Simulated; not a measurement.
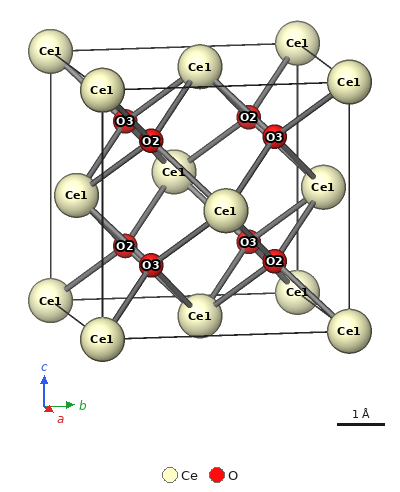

*The structure as given in the input (ball-and-stick view of the cell 4 times as large as that of the calculation, set on its symmetry axes, seen slightly off an axis; atoms are numbered from 1 in the order of the input).*

Near neighbours in the crystal (not all of them lie inside the picture): Ce has 8 O at 2.35 Å; O has 4 Ce at 2.35 Å.

# CeO$_{2}$: single-point calculation

CeO$_{2}$ (Fm-3m, 3 atoms in the cell), computed with DFT, r2SCAN, dispersion d3bjatm, plane waves, PAW, no spin polarisation.

The structure was built on a prototype by a generator; it need not be a known phase. Figures and captions count atoms from 1; the log counts them from 0 in places.

The program's output
```
band count auto-derived: 22 (N_el = 24.0; filled up to band 12; 16 by the electrons, moments and atoms)
Engine: dft, x86_64-unknown-linux-gnu
Pseudopotentials: kind: paw
Pseudopotential: Ce, paw, valence charge 12, recommended cutoff 500 eV (meta_gga), Ce.paw
Pseudopotential: O, paw, valence charge 6, recommended cutoff 500 eV (meta_gga), O.paw
Functional definition: r2SCAN
  parameter k0 = 0.174
  parameter k1 = 0.065
  parameter a1 = 4.9479
  exchange = r2scan_x(k0 = k0, k1 = k1, a1 = a1)
  correlation = r2scan_c
Crystal: 3 atoms, lattice volume = 40.191 Å³
Basis set: ecut = 500 eV, 965 PW (Γ), exchange–correlation on 120×120×120 points (64 copies of the dense FFT grid, shifted against one another)
Bands: 22, of which v1, the nominal top of the filled ones, is band 12 counted from 1 (11 counted from 0)
Symmetry: 48 space group operations
Space group: Fm-3m (ITA 225), of the structure as read, at distance tolerance 3.4e-5 Å
k-points: 29 of 512
Non-local potential: Ce, projectors of the file, l = 0: 3, l = 1: 2, l = 2: 2, l = 3: 3
Non-local potential: O, projectors of the file, l = 0: 2, l = 1: 2, l = 2: 1
PAW form: soft (Blöchl's): semilocal exchange-correlation on the pseudo side does not see the compensation charge
PAW frozen core: Ce, regenerated for the run's functional (the file was generated under x = pbe(κ = 0.804, μ = 0.2195149727645171), c = pbe(β = 0.06672455060314922))
PAW frozen core: O, regenerated for the run's functional (the file was generated under x = pbe(κ = 0.804, μ = 0.2195149727645171), c = pbe(β = 0.06672455060314922))
PAW one-centre angular grid: Ce, 2702 points (default); XC on 160 Gauss nodes
PAW one-centre angular grid: O, 302 points (default); XC on 160 Gauss nodes
Initial density: superposition of atomic densities (chi_scale 0.1, normalization cell, long waves kept (reshape's long-wave potential 0.00 eV rms))
Initial wavefunctions: pseudopotential atomic-orbital guess
Functional: x = r2scan, c = r2scan; τ floored in thin density (d = 2e-4 eV/Å³)
SCF iter   1: F=—  HF=-7736.223369 eV  |F-HF|=—  |Δ(HF+E_count)|=         —  Δρ=1.78e-1  dr2=5.96e0  dr2_τ=2.75e-1  ethr=3.10e-3  ⟨swp⟩=5.0  Hψ=2747  notcnv=0  defer=3
preconditioner: auto → none  [insulator: Δε(μ)=6.105 eV  Ē_g=15.838 eV  σ=0.020 eV  W_gap=1.00  n_scr=14 (ndim 8)  ℏωp=27.5 eV  f_vac=0.002  D(μ)=0.00/eV (n_scr^D=0)  ε∞_Penn≈4.0]
SCF iter   2: F=—  HF=-7733.398803 eV  |F-HF|=—  |Δ(HF+E_count)|=    2.82e0  Δρ=8.83e-2  dr2=1.21e0  dr2_τ=4.86e-1  ethr=3.10e-3  ⟨swp⟩=4.0  Hψ=1849  notcnv=0  defer=87
SCF iter   3: F=—  HF=-7733.227067 eV  |F-HF|=—  |Δ(HF+E_count)|=   1.72e-1  Δρ=4.16e-2  dr2=2.87e-1  dr2_τ=8.11e-2  ethr=3.10e-3  ⟨swp⟩=2.0  Hψ=1108  notcnv=0  defer=87
SCF iter   4: F=—  HF=-7733.121734 eV  |F-HF|=—  |Δ(HF+E_count)|=   1.05e-1  Δρ=1.16e-2  dr2=9.93e-3  dr2_τ=7.12e-3  ethr=1.20e-3  ⟨swp⟩=2.6  Hψ=1250  notcnv=0  defer=87
SCF iter   5: F=—  HF=-7733.124161 eV  |F-HF|=—  |Δ(HF+E_count)|=         —  Δρ=2.93e-3  dr2=1.68e-3  dr2_τ=3.86e-4  ethr=4.14e-5  ⟨swp⟩=2.3  Hψ=1160  notcnv=0  defer=87
Mixer restart at iter 5: flushing history
iteration 5: the lowest order of the open f orbitals that was found in this iteration's bands is taken; no other order was found there
SCF iter   6: F=—  HF=-7733.123368 eV  |F-HF|=—  |Δ(HF+E_count)|=   7.93e-4  Δρ=1.06e-3  dr2=2.52e-4  dr2_τ=4.23e-5  ethr=6.98e-6  ⟨swp⟩=2.1  Hψ=1191  notcnv=0  defer=87
SCF iter   7: F=—  HF=-7733.124161 eV  |F-HF|=—  |Δ(HF+E_count)|=         —  Δρ=1.12e-3  dr2=4.16e-4  dr2_τ=5.25e-5  ethr=1.05e-6  ⟨swp⟩=2.0  Hψ=1160  notcnv=0  defer=87
Mixer restart at iter 7: flushing history
SCF iter   8: F=—  HF=-7733.123708 eV  |F-HF|=—  |Δ(HF+E_count)|=   4.54e-4  Δρ=1.02e-3  dr2=3.74e-4  dr2_τ=5.64e-5  ethr=1.05e-6  ⟨swp⟩=2.0  Hψ=1182  notcnv=0  defer=87
SCF iter   9: F=—  HF=-7733.123680 eV  |F-HF|=—  |Δ(HF+E_count)|=   2.73e-5  Δρ=1.35e-4  dr2=3.52e-6  dr2_τ=5.61e-7  ethr=1.05e-6  ⟨swp⟩=2.1  Hψ=1092  notcnv=0  defer=87
SCF iter  10: F=—  HF=-7733.123652 eV  |F-HF|=—  |Δ(HF+E_count)|=   2.78e-5  Δρ=7.07e-5  dr2=1.80e-6  dr2_τ=8.01e-8  ethr=1.47e-8  ⟨swp⟩=2.4  Hψ=1203  notcnv=0  defer=87
SCF iter  11: F=—  HF=-7733.123641 eV  |F-HF|=—  |Δ(HF+E_count)|=   1.10e-5  Δρ=6.25e-5  dr2=1.61e-6  dr2_τ=8.42e-8  ethr=7.52e-9  ⟨swp⟩=3.4  Hψ=1408  notcnv=0  defer=87
SCF iter  12: F=—  HF=-7733.123636 eV  |F-HF|=—  |Δ(HF+E_count)|=   5.03e-6  Δρ=1.19e-5  dr2=4.34e-8  dr2_τ=2.26e-9  ethr=6.72e-9  ⟨swp⟩=2.0  Hψ=986  notcnv=0  defer=87
SCF iter  13: F=-7733.123636 eV  HF=-7733.123636 eV  |F-HF|=5.98e-10  |Δ(HF+E_count)|=   5.60e-8  Δρ=2.03e-6  dr2=1.09e-9  dr2_τ=1.33e-10  ethr=1.81e-10  ⟨swp⟩=8.5  Hψ=3360  notcnv=0
SCF 1 converged in 13 iterations: F = -7733.123636 eV  dr2 = 1.09e-9
  greatest PAW one-centre occupation: 0.956 electrons in one spin orbital (limit 2), on the Ce atom at site 0 (counted from 0), in its partial waves of l = 0
```

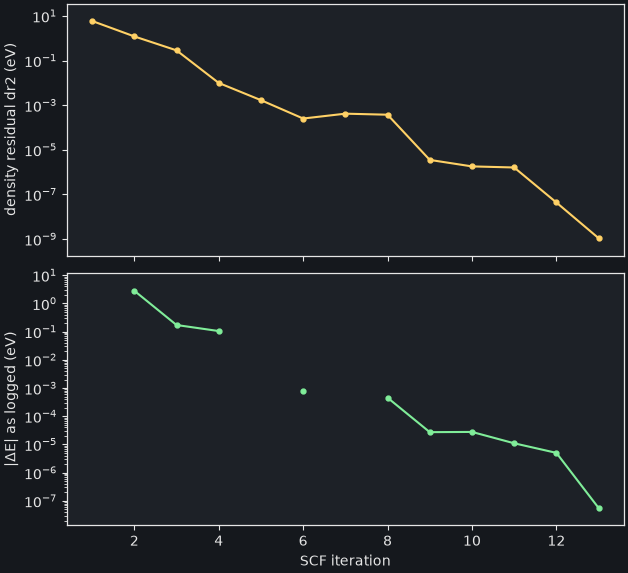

*Convergence of the self-consistent field: density residual dr2 and size of the energy change against the SCF iteration.*

The residual falls almost steadily, with no more than small rises.

```
SCF converged after 13 iterations
Free energy (F): -7733.123636 eV
Harris-Foulkes:  -7733.123636 eV  (|F-HF|=5.98e-10)
Internal energy: -7733.123636 eV  (E = F + TS)
E sigma→0 (E₀):  -7733.123636 eV
Fermi energy:    11.801705 eV
--- Per-component energies (eV) ---
  E_band       = 8.901605
  E_kinetic    = 743.459617
  E_local      = -928.971790  (includes V_loc(G=0)·N_el)
  E_nonlocal   = 24.596929
  E_hartree    = 331.322831
  E_xc         = -376.427176
  E_vxc        = -503.341612  (∫ρ·V_xc dr)
  E_paw        = -5805.799237  (= ΣΔE_a)
  E_vpaw       = -18.510650  (= ΣTr[D̂ρ^β])
  E_aug_tail   = 0.002069  (compensation charges beyond the density's cutoff)
  E_vtau       = 29.020480  (kinetic-family band-sum trace: ∫τ·v_τ [+ j·A + Jᵃ·Aᵃ] dr)
  E_ewald      = -1721.020796
  E_disp       = -0.304577  (pairwise vdW)
  E_core_change = 0.018495  (= ΣΔE_core)
  E_smearing   = -0.000000  (= −TS)
  E_closure    = -0.000000  (closes the sum)
  Σ components = -7733.123636   (vs F -7733.123636, Δ=0.00e0)
--- Forces (eV/Å), atoms counted from 1 ---
  atom   1  Ce    -0.00000000    -0.00000000     0.00000000
  atom   2  O     -0.00000000     0.00000000     0.00000000
  atom   3  O     -0.00000000    -0.00000000     0.00000000
  max |Σ_I F_I| component: 2.78e-17 eV/Å
--- Stress (GPa, compression-positive) ---
       -1.046357      -0.000000      -0.000000
        0.000000      -1.046357       0.000000
        0.000000       0.000000      -1.046357
  P = ⅓ Tr σ = -1.0464 GPa (-10.464 kbar)
--- Band table (eV; the first three rows and the last of 29) ---
  k-point 0: bands = ["-22.8603", "-6.5662", "-5.6784", "-4.6266", "-4.6266", "-4.6266", "6.8103", "6.8103", "6.8103", "10.1072", "10.1072", "10.1072", "13.3078", "13.3078", "13.3078", "13.4549", "13.8673", "13.8673", "13.8673", "17.1909", "17.1909", "18.1108"]
  k-point 1: bands = ["-22.8303", "-7.0593", "-5.7932", "-4.6617", "-4.6617", "-4.1131", "6.9546", "6.9546", "7.1990", "9.9672", "10.0494", "10.0494", "13.2922", "13.2922", "13.3091", "13.4753", "13.7336", "13.7824", "13.7824", "17.3999", "17.3999", "18.5658"]
  k-point 2: bands = ["-22.7564", "-7.8380", "-6.0838", "-4.7441", "-4.7441", "-3.2351", "7.2916", "7.2916", "8.1174", "9.7150", "9.9412", "9.9412", "13.2303", "13.2303", "13.3123", "13.3964", "13.5823", "13.6950", "13.6950", "17.7506", "17.7506", "19.2743"]
  k-point 28: bands = ["-22.5769", "-8.1583", "-8.1583", "-5.2191", "-2.9343", "-2.9343", "7.7793", "8.3903", "9.6231", "9.6231", "9.9791", "10.0177", "12.9731", "13.1141", "13.1141", "13.3869", "13.3869", "13.4443", "14.0812", "17.3803", "18.6592", "20.1969"]
```

This output came from the following input.

The input
```yaml
crystal:
  lattice:
    - [0.0, 2.7187234109, 2.7187234109]
    - [2.7187234109, 0.0, 2.7187234109]
    - [2.7187234109, 2.7187234109, 0.0]
  atoms:
    - { symbol: Ce, position: [0.0, 0.0, 0.0] }
    - { symbol: O, position: [0.25, 0.25, 0.25] }
    - { symbol: O, position: [0.75, 0.75, 0.75] }
kpoints:
  mp_grid: { grid: [8, 8, 8] }
hamiltonian:
  xc: r2scan
  dispersion: d3bjatm
scf:
  occupations: { method: gaussian, width: 0.02 }
output:
  forces: true
  eigenvalues: true
  stress: true
```

Launched with:
```bash
dft run input.yaml --threads 8 --pin off --max-ram 14336MiB --backend cpu --events-out ev --progress --plain --runs-dir out
```

Key numbers

- outcome: converged
- space group (tolerance 0.01 Å): Fm-3m (225)
- electrons treated: 24
- free energy: −7733.1236 eV
- Fermi energy: 11.802 eV
- gap on the k-point mesh: 2.20 eV
- pressure: −1.05 GPa
- largest force (length of the vector): under 0.001 eV/Å
- hardware: 8 threads of Intel Xeon @ 2.70GHz, 189 GiB of memory available, shared host
- wall time: 3.7 s (CPU time 15 s)
- peak memory: 0.49 GiB

Notes

Settings chosen away from the usual ones: hamiltonian.dispersion set to d3bjatm; basis.ecutwfc removed.
